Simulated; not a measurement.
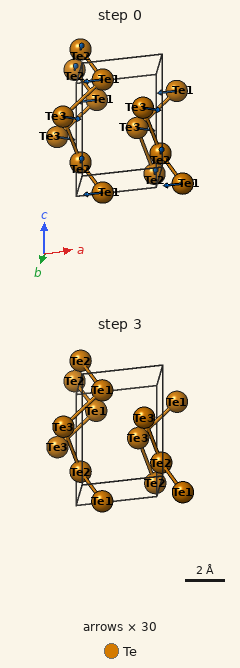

The structure of solid Te (built on the trigonal type) before (top) and after (bottom) a relaxation, at one scale. The blue arrows give the displacements (the part carried along by the change of the cell is left out), magnified 30 times.

The picture is a ball-and-stick view of the cell of the calculation, seen from a free direction.

Case: volume 37.200 Å^3/atom.

All numbers below come from an electronic-structure code, DFT r2SCAN, scalar-relativistic, plane waves, PAW.

Input
```yaml
crystal:
  lattice:
    - [4.6246195168, 0.0, 0.0]
    - [-2.3123097584, 4.0050379844, 0.0]
    - [0.0, 0.0, 6.0252714781]
  atoms:
    - { symbol: Te, position: [0.257994906, 0.0, 0.8333333333] }
    - { symbol: Te, position: [0.0, 0.257994906, 0.1666666667] }
    - { symbol: Te, position: [0.742005094, 0.742005094, 0.5] }
basis:
  ecutwfc: 600
  ecutrho_ratio: 5
kpoints:
  mp_grid: { grid: [12, 12, 8] }
hamiltonian:
  xc: r2scan
scf:
  occupations: { method: gaussian, width: 0.05 }
output:
  forces: true
  stress: true
  eigenvalues: true
relax:
  f_tol: 0.04
  max_steps: 40
  cell: { stress_tol: 0.4, fix: [volume] }
```

Question: What changed between the two?

Answer: The largest moves relative to the cell, 0.039 Å, are those of Te1, Te2 and Te3. Te1 goes along −a. The drawn cell changes at constant volume: a = b 4.625 → 4.667 Å (+0.9 %), c 6.025 → 5.917 Å (−1.8 %). Among the contacts that change: Te1–Te2 2.882 → 2.822 Å. The space group stays P3_121 (No. 152). Over 2 accepted moves (3 points after the start) the energy falls by 8.4 meV per atom. The largest force component goes from 0.29 to 0.0022 eV/Å. Pressure: −1.70 GPa at the start and −0.30 GPa at the end. The SCF was repeated once at an unchanged geometry on a basis and grid sized afresh for the cell, which shifted the energy by less than 0.05 meV per atom at most. The run took about 8 core-minutes on a shared host.
